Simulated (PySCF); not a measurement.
C2H8GaN (SMILES [H][Ga]([H])[N](C)C)

The calculation's input:

```
{"job": {"kind": "uv", "xc": "CAM-B3LYP", "basis": "def2-SVPD", "ip": false, "nstates": 15}, "charge": 0, "multiplicity": 1}
Ga     0.961796     1.629473    -0.003195
H      1.742618     1.961574    -1.316273
H      0.870805     2.482067     1.304374
N      0.046452     0.051059     0.005370
C     -0.721644    -0.410819     1.131441
C      0.015853    -0.849642    -1.117010
H     -1.789352    -0.556028     0.871143
H     -0.676414     0.310366     1.961268
H     -0.351979    -1.384432     1.511659
H      0.617797    -0.459501    -1.951167
H      0.414850    -1.850151    -0.854556
H     -1.015311    -1.006726    -1.492065
```

Launched as:

```sh
OMP_NUM_THREADS=1 python probes_run.py task.json out
```

Geometry: PBE0-D3(BJ)/def2-SVP.

Computed with PySCF, CAM-B3LYP/def2-SVPD, SCF density, gas phase.

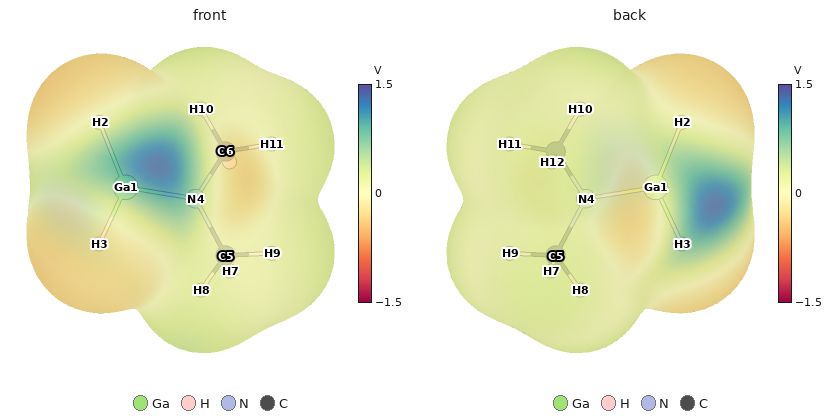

Figure 1. The molecular electrostatic potential painted on the density surface at 0.001 e/bohr³, seen from the front and from behind; red is negative and blue positive.

Q: Where is the surface potential most negative and most positive?

A: The most negative region (about −0.4 V, or −9 kcal/mol for a unit charge) lies over H2, H3 and N4, the most positive (about +1.3 V, or +30 kcal/mol for a unit charge) over Ga1.

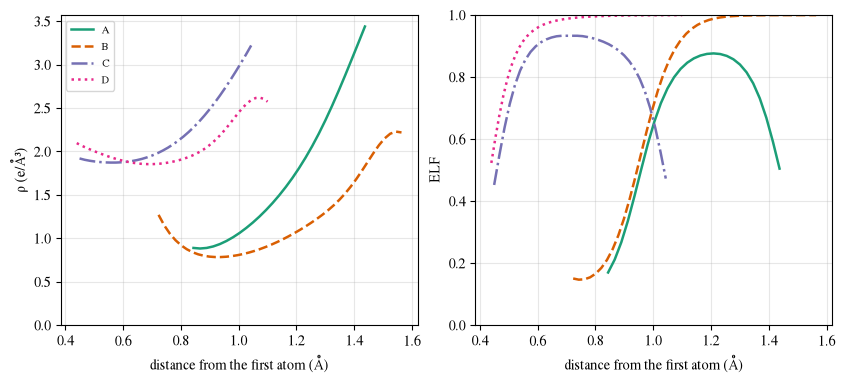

Figure 2. Total electron density and ELF along straight lines between neighbouring atoms. The curves leave out the atomic cores.

Q: Which curve belongs to which contact (C–H, C–N, Ga–H and Ga–N)? The first atom named is at distance zero.

A: Curve A: Ga–N (1.82 Å): ρ is about 0.91 e/Å³ halfway; the ELF peaks at about 0.90 in the valence shell of N, 0.6 Å from its nucleus, and is about 0.35 at the midpoint. Curve B: Ga–H (1.56 Å): ρ at the midpoint is about 0.98 e/Å³; the ELF climbs to about 1 towards the hydrogen. Curve C: C–N (1.44 Å): ρ at the midpoint is about 2 e/Å³; the ELF peaks at about 0.95 between the atoms (a covalent bond). Curve D: C–H (1.10 Å): ρ at the midpoint is about 1.9 e/Å³; the ELF climbs to about 1 towards the hydrogen; an ordinary covalent bond to hydrogen.

Timing: the TDDFT CAM-B3LYP/def2-SVPD run behind this (12 atoms in its input) took 32 s on one thread of Arm Neoverse V1, with a peak memory of 0.76 GiB. The host was shared with other jobs, which can slow a run.
